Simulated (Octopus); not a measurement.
**SiHCl2O (SMILES [O][SiH](Cl)Cl): a chain of runs**

We compute energy and forces (UPBEsol), then energy and forces (UPBEsol) of SiHCl2O. The setting varied is the grid spacing. 

The results are computed with Octopus 16.4.

3 further runs of the same task are left out: 3 set aside as unsound or not needed.

**1. The system as given**

SiHCl2O has 5 atoms, charge 0, and is taken as a doublet. SMILES: `[O][SiH](Cl)Cl`. The coordinates come from a PBE0-D4/def2-TZVP relaxation.

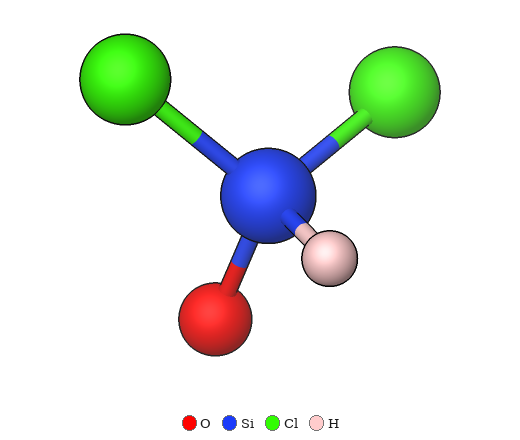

The structure, seen from a chosen angle (oxygen red, silicon blue, chlorine green, hydrogen pink).

**2. Energy and forces at UPBEsol (scalar, in the pseudopotentials, pseudodojo_pbesol potentials, box margin 4.99998 angstrom, extra states 0, grid spacing 0.195002 angstrom, mix field default) (run 4)**

Contents of geometry.xyz:

```xyz
5

O      0.082140    -0.704280     1.525360
Si     0.074340    -0.025280     0.023160
Cl    -0.533660     1.909320     0.069060
Cl    -1.122060    -1.041380    -1.261540
H      1.499240    -0.138380    -0.356040
```

On the command line:

```sh
OMP_NUM_THREADS=1 octopus > gs.log
```

The program printed:

```text
Version                : 16.4
************************** Calculation Mode **************************
Input: [CalculationMode = gs]
Input: [SpinComponents = polarized]
******************************* Space ********************************
Octopus will run in 3 dimension(s).
Octopus will treat the system as periodic in 0 dimension(s).
Input: [AllElectronType = no]
Input: [PseudopotentialSet = pseudodojo_pbesol]
Reading Coordinates from geometry.xyz
****************************** Species *******************************
  Species 'O'
    type             : pseudopotential
    file format      : UPF2
    valence charge   : 6.0
    atomic number    :   8
    form on file     : kleinman-bylander
    lmax             : 2
    llocal           : -1
    projectors per l : 2
    total projectors : 6
    application form : kleinman-bylander
    orbitals         :  4
    bound orbitals   :  4
  Species 'Si'
    type             : pseudopotential
    file format      : UPF2
    valence charge   : 4.0
    atomic number    :  14
    form on file     : kleinman-bylander
    lmax             : 2
    llocal           : -1
    projectors per l : 2
    total projectors : 6
    application form : kleinman-bylander
    orbitals         :  4
    bound orbitals   :  4
  Species 'Cl'
    type             : pseudopotential
    file format      : UPF2
    valence charge   : 7.0
    atomic number    :  17
    form on file     : kleinman-bylander
    lmax             : 2
    llocal           : -1
    projectors per l : 2
    total projectors : 6
    application form : kleinman-bylander
    orbitals         :  4
    bound orbitals   :  4
  Species 'H'
    type             : pseudopotential
    file format      : UPF2
    valence charge   : 1.0
    atomic number    :   1
    form on file     : kleinman-bylander
    lmax             : 1
    llocal           : -1
    projectors per l : 2
    total projectors : 4
    application form : kleinman-bylander
    orbitals         :  1
    bound orbitals   :  1
***************************** Symmetries *****************************
Symmetry elements : (sigma)
Symmetry group    : Cs
Input: [CurvMethod = curv_affine]
Input: [DerivativesStencil = stencil_star]
Input: [SmearingFunction = semiconducting]
Input: [SymmetrizeDensity = no]
******************************* States *******************************
Total electronic charge  =       25.000
Number of states         =       13
States block-size        =        4
************************** Parallelization ***************************
Info: Octopus will run in *serial*
******************************** Grid ********************************
Simulation Box:
  Type = minimum
  Radius  [A] =   5.000
Main mesh:
  Spacing [A] = ( 0.195, 0.195, 0.195)    volume/point [A^3] =      0.00742
  # inner mesh =     136040
  # total mesh =     185921
  Grid Cutoff [eV] =   988.884100    Grid Cutoff [Ry] =    72.681647
Input: [StatesPack = yes]
Input: [StatesOrthogonalization = cholesky_serial]
Info: the XCFunctional has been selected to match the pseudopotentials
      used in the calculation.
**************************** Theory Level ****************************
Input: [TheoryLevel = kohn_sham]
Exchange-correlation:
  Exchange
    Perdew, Burke & Ernzerhof SOL (GGA)
  Correlation
    Perdew, Burke & Ernzerhof SOL (GGA)
****************************** Hartree *******************************
Input: [DressedOrbitals = no]
The chosen Poisson solver is 'interpolating scaling functions'
Input: [FilterPotentials = filter_TS]
Info: Pseudopotential for O
  Radii for localized parts:
    local part     =  1.1 A
    non-local part =  1.2 A
    orbitals       =  3.8 A
Info: Pseudopotential for Si
  Radii for localized parts:
    local part     =  1.2 A
    non-local part =  1.5 A
    orbitals       =  5.8 A
Info: Pseudopotential for Cl
  Radii for localized parts:
    local part     =  1.2 A
    non-local part =  1.4 A
    orbitals       =  4.2 A
Info: Pseudopotential for H
  Radii for localized parts:
    local part     =  1.1 A
    non-local part =  0.8 A
    orbitals       =  4.6 A
Input: [RelativisticCorrection = non_relativistic]
Input: [DFTULevel = dft_u_none]
Input: [MagneticConstrain = 0]
****************** Approximate memory requirements *******************
Mesh
  global  :       1.4 MiB
  local   :       5.7 MiB
  total   :       7.1 MiB
States
  real    :      36.9 MiB (par_kpoints + par_states + par_domains)
  complex :      73.8 MiB (par_kpoints + par_states + par_domains)
Info: Generating external potential
      done.
Input: [InteractionTiming = timing_exact]
Info: Octopus initialization completed.
Info: Starting calculation mode.
Info: Allocating ground state wave-functions
      Block       1 contains       4 states:       1 -       4
      Block       2 contains       4 states:       5 -       8
      Block       3 contains       4 states:       9 -      12
      Block       4 contains       1 states:      13 -      13
Info: Ground-state allocation done.
**************************** Eigensolver *****************************
Input: [Eigensolver = cg]
Input: [Preconditioner = pre_filter]
Input: [PreconditionerFilterFactor = 0.5000]
Input: [SubspaceDiagonalization = standard]
Input: [MixField = potential] (what to mix during SCF cycles)
Input: [MixingScheme = broyden]
Info: Mixing uses    4 steps and restarts after   20 steps.
Input: [LCAOStart = lcao_states]
Input: [LCAOScaleFactor = 1.000]
Input: [LCAOMaximumOrbitalRadius = 10.58 A]
Info: Double-precision storage for    10 extra orbitals will be allocated.
Input: [GuessMagnetDensity = ferromagnetic]
Info: Unnormalized total charge =     25.025313
Info: Renormalized total charge =     25.000000
Total Magnetic Moment:
 mz =   7.020788
Local Magnetic Moments (sphere radius [A] =   0.739):
 Ion                    mz
   1         O       1.367524
   2        Si       0.219183
   3        Cl       0.341368
   4        Cl       0.344091
   5         H       0.544915
Info: Setting up Hamiltonian.
Info: Performing initial LCAO calculation with     17 orbitals.
Info: Getting Hamiltonian matrix elements.
Eigenvalues [eV]
 #st  Spin   Eigenvalue      Occupation
   1   up   -28.478680       1.000000
   1   dn   -25.282112       1.000000
   2   up   -23.058956       1.000000
   2   dn   -21.906566       1.000000
   3   up   -22.483837       1.000000
   3   dn   -21.409544       1.000000
   4   up   -15.441353       1.000000
   4   dn   -13.133509       1.000000
   5   up   -13.269934       1.000000
   5   dn   -10.858109       1.000000
   6   up   -12.975381       1.000000
   6   dn   -10.736425       1.000000
   7   up   -12.946052       1.000000
   7   dn   -10.312408       1.000000
   8   up   -11.317000       1.000000
   8   dn    -9.296919       1.000000
   9   up   -11.238891       1.000000
   9   dn    -9.228467       1.000000
  10   up   -10.149917       1.000000
  10   dn    -8.935216       1.000000
  11   up    -9.807750       1.000000
  11   dn    -8.726300       1.000000
  12   up    -9.750434       1.000000
  12   dn    -8.499203       1.000000
  13   up    -9.511341       1.000000
  13   dn    -7.225232       0.000000
Info: Ground-state restart information will be written to 'restart/gs'.
Info: SCF using real wavefunctions.
Info: Starting SCF iteration.
*********************** SCF CYCLE ITER #    1 ************************
 etot  = -1.57150362E+03 abs_ev   =  6.46E+00 rel_ev   =  1.82E-02
 ediff =        5.78E+01 abs_dens =  6.19E+00 rel_dens =  2.47E-01
Converged eigenvectors: 0
#  State  Spin  Eigenvalue [eV]  Occupation    Error
      1    up      -28.665569    1.000000   ( 2.8E-02)
      1    dn      -25.457510    1.000000   ( 2.9E-02)
      2    up      -23.215381    1.000000   ( 2.9E-02)
      3    up      -22.618971    1.000000   ( 2.8E-02)
      2    dn      -22.037060    1.000000   ( 2.7E-02)
      3    dn      -21.525476    1.000000   ( 2.6E-02)
      4    up      -15.921275    1.000000   ( 6.3E-02)
      5    up      -13.819877    1.000000   ( 5.0E-02)
  [output of 8 eigenvalues skipped: maximum error = 5.3E-02]
     10    up      -10.389226    1.000000   ( 3.5E-02)
     11    up      -10.100377    1.000000   ( 3.8E-02)
     12    up       -9.901831    1.000000   ( 2.6E-02)
      8    dn       -9.614544    1.000000   ( 3.4E-02)
     13    up       -9.606936    1.000000   ( 2.3E-02)
      9    dn       -9.469135    1.000000   ( 3.5E-02)
     10    dn       -9.098008    1.000000   ( 2.9E-02)
     11    dn       -8.841959    1.000000   ( 2.3E-02)
     12    dn       -8.550546    1.000000   ( 1.6E-02)
     13    dn       -7.781726    0.000000   ( 5.6E-02)
                                                                  ^
Total Magnetic Moment:
 mz =   1.000000
Local Magnetic Moments (sphere radius [A] =   0.739):
 Ion                    mz
   1         O       0.236301
   2        Si       0.016688
   3        Cl       0.044693
   4        Cl       0.043345
   5         H       0.346155
*********************** SCF CYCLE ITER #    2 ************************
 etot  = -1.46504594E+03 abs_ev   =  2.94E+01 rel_ev   =  9.01E-02
 ediff =        3.91E+00 abs_dens =  2.91E+00 rel_dens =  1.16E-01
Converged eigenvectors: 0
#  State  Spin  Eigenvalue [eV]  Occupation    Error
      1    dn      -23.532553    1.000000   ( 3.6E-02)
      1    up      -22.866452    1.000000   ( 4.4E-02)
      2    dn      -22.497600    1.000000   ( 2.2E-02)
      3    dn      -22.292333    1.000000   ( 6.2E-03)
      2    up      -21.940195    1.000000   ( 5.8E-03)
      3    up      -21.755870    1.000000   ( 4.8E-02)
      4    up      -14.489058    1.000000   ( 7.1E-02)
      4    dn      -14.464748    1.000000   ( 3.6E-02)
  [output of 8 eigenvalues skipped: maximum error = 1.7E-01]
      8    up       -9.626232    1.000000   ( 6.8E-02)
     10    dn       -9.397369    1.000000   ( 3.3E-02)
      9    up       -9.348033    1.000000   ( 7.3E-02)
     10    up       -8.998074    1.000000   ( 3.3E-02)
     11    dn       -8.793859    1.000000   ( 3.7E-02)
     11    up       -8.042553    1.000000   ( 3.8E-02)
     12    dn       -7.464436    1.000000   ( 1.6E-02)
     13    dn       -7.233135    1.000000   ( 4.0E-02)
     12    up       -6.511105    1.000000   ( 1.3E-01)
     13    up       -6.391296    0.000000   ( 3.8E-02)
                                                                     ^
Total Magnetic Moment:
 mz =  -1.000000
Local Magnetic Moments (sphere radius [A] =   0.739):
 Ion                    mz
   1         O      -0.527499
   2        Si      -0.016542
   3        Cl      -0.013980
   4        Cl      -0.014913
   5         H       0.058178
[eigenvalue tables of the cycles between left out]
*********************** SCF CYCLE ITER #    3 ************************
 etot  = -1.47448029E+03 abs_ev   =  1.64E+00 rel_ev   =  5.00E-03
 ediff =        3.47E-01 abs_dens =  6.64E-01 rel_dens =  2.66E-02
*********************** SCF CYCLE ITER #    4 ************************
 etot  = -1.48162687E+03 abs_ev   =  2.12E+00 rel_ev   =  6.52E-03
 ediff =        2.63E-01 abs_dens =  7.26E-01 rel_dens =  2.91E-02
*********************** SCF CYCLE ITER #    5 ************************
 etot  = -1.47680146E+03 abs_ev   =  3.20E+00 rel_ev   =  9.92E-03
 ediff =        1.77E-01 abs_dens =  2.70E-01 rel_dens =  1.08E-02
*********************** SCF CYCLE ITER #    6 ************************
 etot  = -1.47019571E+03 abs_ev   =  1.76E+00 rel_ev   =  5.50E-03
 ediff =        2.43E-01 abs_dens =  8.11E-01 rel_dens =  3.25E-02
*********************** SCF CYCLE ITER #    7 ************************
 etot  = -1.46952598E+03 abs_ev   =  4.46E-01 rel_ev   =  1.39E-03
 ediff =        2.46E-02 abs_dens =  2.44E-01 rel_dens =  9.77E-03
*********************** SCF CYCLE ITER #    8 ************************
 etot  = -1.47102695E+03 abs_ev   =  3.12E-01 rel_ev   =  9.71E-04
 ediff =        5.52E-02 abs_dens =  6.54E-01 rel_dens =  2.62E-02
*********************** SCF CYCLE ITER #    9 ************************
 etot  = -1.47215839E+03 abs_ev   =  3.05E-02 rel_ev   =  9.51E-05
 ediff =        4.16E-02 abs_dens =  3.18E-01 rel_dens =  1.27E-02
*********************** SCF CYCLE ITER #   10 ************************
 etot  = -1.47247532E+03 abs_ev   =  9.49E-02 rel_ev   =  2.95E-04
 ediff =        1.16E-02 abs_dens =  4.72E-02 rel_dens =  1.89E-03
*********************** SCF CYCLE ITER #   11 ************************
 etot  = -1.47118352E+03 abs_ev   =  2.73E-01 rel_ev   =  8.51E-04
 ediff =        4.75E-02 abs_dens =  3.38E-01 rel_dens =  1.35E-02
*********************** SCF CYCLE ITER #   12 ************************
 etot  = -1.47143133E+03 abs_ev   =  9.00E-02 rel_ev   =  2.81E-04
 ediff =        9.11E-03 abs_dens =  1.95E-01 rel_dens =  7.81E-03
[... 26 further cycles ...]
*********************** SCF CYCLE ITER #   39 ************************
 etot  = -1.47104141E+03 abs_ev   =  3.58E-05 rel_ev   =  1.12E-07
 ediff =        6.85E-07 abs_dens =  3.30E-04 rel_dens =  1.32E-05
*********************** SCF CYCLE ITER #   40 ************************
 etot  = -1.47104136E+03 abs_ev   =  2.78E-05 rel_ev   =  8.68E-08
 ediff =        1.89E-06 abs_dens =  6.01E-05 rel_dens =  2.40E-06
*********************** SCF CYCLE ITER #   41 ************************
 etot  = -1.47104137E+03 abs_ev   =  5.26E-06 rel_ev   =  1.64E-08
 ediff =        6.03E-07 abs_dens =  1.67E-05 rel_dens =  6.70E-07
*********************** SCF CYCLE ITER #   42 ************************
 etot  = -1.47104135E+03 abs_ev   =  1.09E-06 rel_ev   =  3.39E-09
 ediff =        8.29E-07 abs_dens =  8.04E-05 rel_dens =  3.22E-06
*********************** SCF CYCLE ITER #   43 ************************
 etot  = -1.47104136E+03 abs_ev   =  3.61E-06 rel_ev   =  1.13E-08
 ediff =        1.57E-07 abs_dens =  5.83E-05 rel_dens =  2.33E-06
*********************** SCF CYCLE ITER #   44 ************************
 etot  = -1.47104135E+03 abs_ev   =  9.93E-07 rel_ev   =  3.10E-09
 ediff =        3.45E-08 abs_dens =  8.90E-06 rel_dens =  3.56E-07
*********************** SCF CYCLE ITER #   45 ************************
 etot  = -1.47104136E+03 abs_ev   =  9.53E-06 rel_ev   =  2.97E-08
 ediff =        2.17E-07 abs_dens =  8.42E-05 rel_dens =  3.37E-06
*********************** SCF CYCLE ITER #   46 ************************
 etot  = -1.47104137E+03 abs_ev   =  9.97E-06 rel_ev   =  3.11E-08
 ediff =        2.43E-07 abs_dens =  6.53E-05 rel_dens =  2.61E-06
*********************** SCF CYCLE ITER #   47 ************************
 etot  = -1.47104137E+03 abs_ev   =  3.48E-06 rel_ev   =  1.09E-08
 ediff =        2.29E-07 abs_dens =  1.64E-05 rel_dens =  6.56E-07
*********************** SCF CYCLE ITER #   48 ************************
 etot  = -1.47104137E+03 abs_ev   =  4.59E-06 rel_ev   =  1.43E-08
 ediff =        1.49E-07 abs_dens =  3.16E-05 rel_dens =  1.26E-06
*********************** SCF CYCLE ITER #   49 ************************
 etot  = -1.47104137E+03 abs_ev   =  1.53E-07 rel_ev   =  4.78E-10
 ediff =        5.18E-08 abs_dens =  6.59E-06 rel_dens =  2.64E-07
Converged eigenvectors: 0
#  State  Spin  Eigenvalue [eV]  Occupation    Error
      1    dn      -24.942119    1.000000   ( 1.0E-06)
      1    up      -23.631635    1.000000   ( 5.0E-07)
      2    dn      -21.701132    1.000000   ( 4.8E-08)
      2    up      -21.614344    1.000000   ( 1.2E-07)
      3    dn      -21.137080    1.000000   ( 8.9E-08)
      3    up      -21.114828    1.000000   ( 6.1E-08)
      4    dn      -13.705642    1.000000   ( 6.0E-08)
      4    up      -13.507573    1.000000   ( 6.2E-08)
  [output of 8 eigenvalues skipped: maximum error = 1.4E-07]
      8    up       -8.929269    1.000000   ( 9.7E-08)
     10    dn       -8.912222    1.000000   ( 4.7E-08)
      9    up       -8.789058    1.000000   ( 1.1E-07)
     11    dn       -8.525475    1.000000   ( 4.9E-08)
     12    dn       -8.479788    1.000000   ( 6.8E-08)
     10    up       -8.419370    1.000000   ( 5.2E-08)
     11    up       -8.408076    1.000000   ( 8.9E-08)
     13    dn       -8.059506    1.000000   ( 8.4E-08)
     12    up       -7.728132    1.000000   ( 1.7E-07)
     13    up       -7.199202    0.000000   ( 1.6E-07)
                                                                   ^
Total Magnetic Moment:
 mz =  -1.000000
Local Magnetic Moments (sphere radius [A] =   0.739):
 Ion                    mz
   1         O      -0.622582
   2        Si       0.001068
   3        Cl      -0.005864
   4        Cl      -0.009393
   5         H      -0.070874
*********************** SCF CYCLE ITER #   50 ************************
 etot  = -1.47104137E+03 abs_ev   =  1.10E-06 rel_ev   =  3.44E-09
 ediff =        6.26E-08 abs_dens =  3.91E-06 rel_dens =  1.57E-07
Converged eigenvectors: 0
#  State  Spin  Eigenvalue [eV]  Occupation    Error
      1    dn      -24.942119    1.000000   ( 9.8E-07)
      1    up      -23.631635    1.000000   ( 3.9E-07)
      2    dn      -21.701133    1.000000   ( 2.3E-07)
      2    up      -21.614344    1.000000   ( 2.2E-07)
      3    dn      -21.137080    1.000000   ( 8.1E-08)
      3    up      -21.114828    1.000000   ( 5.2E-08)
      4    dn      -13.705642    1.000000   ( 8.6E-08)
      4    up      -13.507573    1.000000   ( 8.5E-08)
  [output of 8 eigenvalues skipped: maximum error = 4.8E-07]
      8    up       -8.929270    1.000000   ( 1.3E-07)
     10    dn       -8.912222    1.000000   ( 2.6E-07)
      9    up       -8.789059    1.000000   ( 1.3E-07)
     11    dn       -8.525475    1.000000   ( 1.1E-07)
     12    dn       -8.479788    1.000000   ( 3.8E-08)
     10    up       -8.419370    1.000000   ( 7.5E-08)
     11    up       -8.408075    1.000000   ( 5.5E-08)
     13    dn       -8.059506    1.000000   ( 8.6E-08)
     12    up       -7.728133    1.000000   ( 8.6E-08)
     13    up       -7.199201    0.000000   ( 1.4E-07)
                                                                   ^
Total Magnetic Moment:
 mz =  -1.000000
Local Magnetic Moments (sphere radius [A] =   0.739):
 Ion                    mz
   1         O      -0.622582
   2        Si       0.001068
   3        Cl      -0.005864
   4        Cl      -0.009393
   5         H      -0.070874
Info: SCF converged in   50 iterations
** Warning:
**   Some of the states are not fully converged!
Info: Number of matrix-vector products:      23527
Octopus emitted 1 warning.
```

Wall time 4 min (1 thread of Intel Xeon Platinum 8375C at 2.90GHz (Ice Lake), shared host); peak memory 0.2 GiB.

(Continued in part 2 of 2.)
